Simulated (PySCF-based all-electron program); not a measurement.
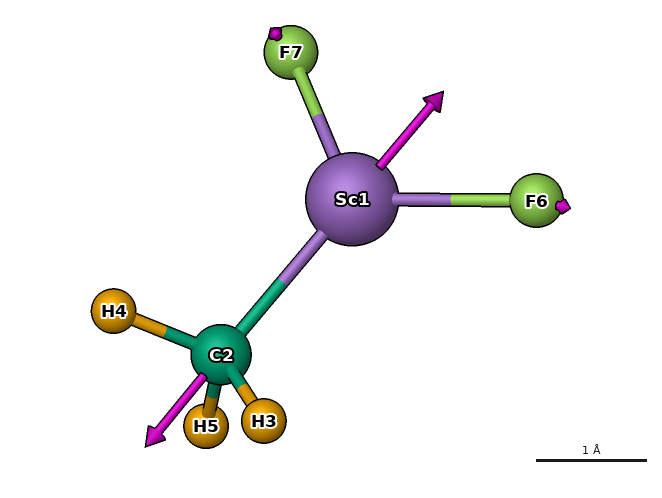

Arrows show the forces on the atoms, 0.2 Å of arrow for 1 eV/Å; forces under a tenth of the largest aren't drawn. Charge 0, singlet. Level of theory: PBE, all-electron, scalar-relativistic (Koelling-Harmon), large uncontracted Gaussian sets (PySCF-based all-electron program).

Which bond do the forces act along most?

Sc1–C2, now 1.904 Å: the forces push its atoms apart, so a first step downhill lengthens it.

List the force components in the frame of the picture (x right, y up, z towards the viewer), in eV/Å.

| atom | Fx | Fy | Fz |
| --- | --- | --- | --- |
| Sc1 | 2.98 | 3.53 | −1.03 |
| C2 | −2.72 | −3.32 | 1.13 |
| H3 | −0.11 | −0.19 | 0.04 |
| H4 | −0.21 | −0.15 | −0.03 |
| H5 | −0.20 | −0.18 | −0.02 |
| F6 | 0.64 | −0.15 | 0.37 |
| F7 | −0.38 | 0.46 | −0.46 |
